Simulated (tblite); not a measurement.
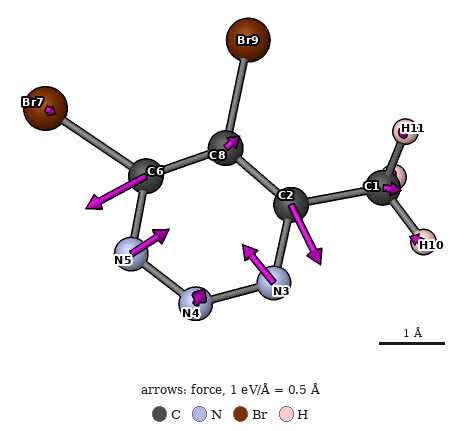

Starting geometry of C4H3Br2N3 with the computed forces as purple arrows. Style: ball-and-stick. Shown from a free direction.

All numbers below come from tblite, GFN2-xTB geometry optimisation, gas phase. 

**What follows when this structure is relaxed?**

It isn't relaxed: the largest force vector, on a C atom, is 2.24 eV/Å. The final displacements follow the starting forces only in part (cosine between the two patterns 0.74). The atom that moves furthest after the best rigid fit is a C atom (0.041 Å). By element the largest moves are C 0.041 Å, H 0.031 Å, N 0.027 Å, Br 0.025 Å. Among the contacts that change: Br–Br 3.445 → 3.401 Å, C–N 1.367 → 1.331 Å, C–N 1.354 → 1.322 Å, C–C 1.365 → 1.393 Å. Bond angles that change, for instance: C–C–N 115.3° → 118.1°, H–C–H 107.1° → 109.9°, N–C–Br 114.6° → 117.2°. After 16 geometry steps the energy has fallen by 2.98 kcal/mol. Cost: 0.13 s on 1 thread of Arm Neoverse V1, with other jobs on the host.
